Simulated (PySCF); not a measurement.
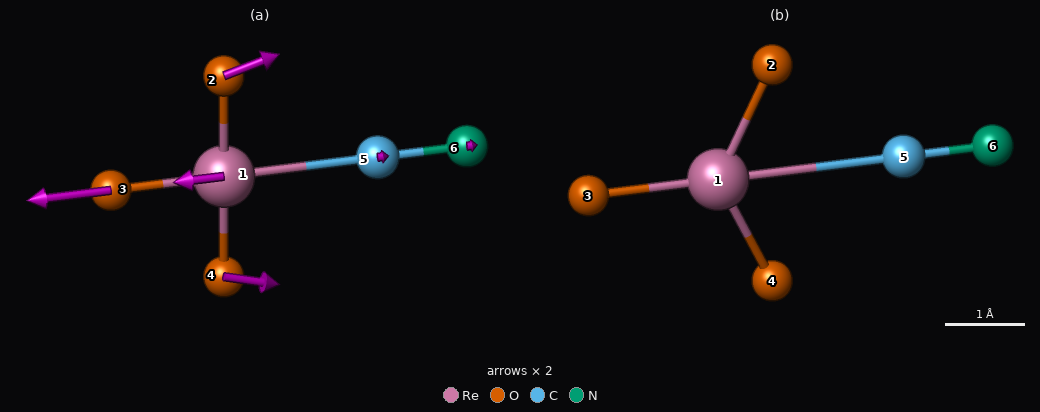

The structure of ReCNO$_{3}$ before (left) and after (right) a relaxation, at one scale. The purple arrows give the displacements, magnified 2 times.

A ball-and-stick model, seen at a tilt.

Computed with RKS B3LYP, Re def2-SVP with ECP60, O def2-SVP, C def2-SVP, N def2-SVP; non-relativistic Hamiltonian with scalar-relativistic core potentials; density fitting (PySCF 2.14.0). Set-up: symmetry kept (C2v).

> Summarise the run.

The energy falls by 1147.2 kJ/mol in 12 geometry steps. The largest force component goes from 35 to 0.0024 eV/Å. O3 moves most after the best rigid fit: 0.56 Å. Largest moves by element: O 0.56 Å, Re 0.34 Å, C 0.08 Å, N 0.07 Å. Some distances before and after: Re1–C5 2.014 → 2.429 Å, Re1–O2 1.480 → 1.742 Å, Re1–O3 1.480 → 1.698 Å, C5–N6 1.170 → 1.166 Å. Among the angles between lasting bonds that change: O2–Re1–O4 180.0° → 132.0°, O2–Re1–O3 90.0° → 114.0°, O2–Re1–C5 90.0° → 66.0°. The run took 37 s on 2 threads of Intel(R) Xeon(R) 6975P-C (Granite Rapids) (shared host), peak memory 0.73 GiB.
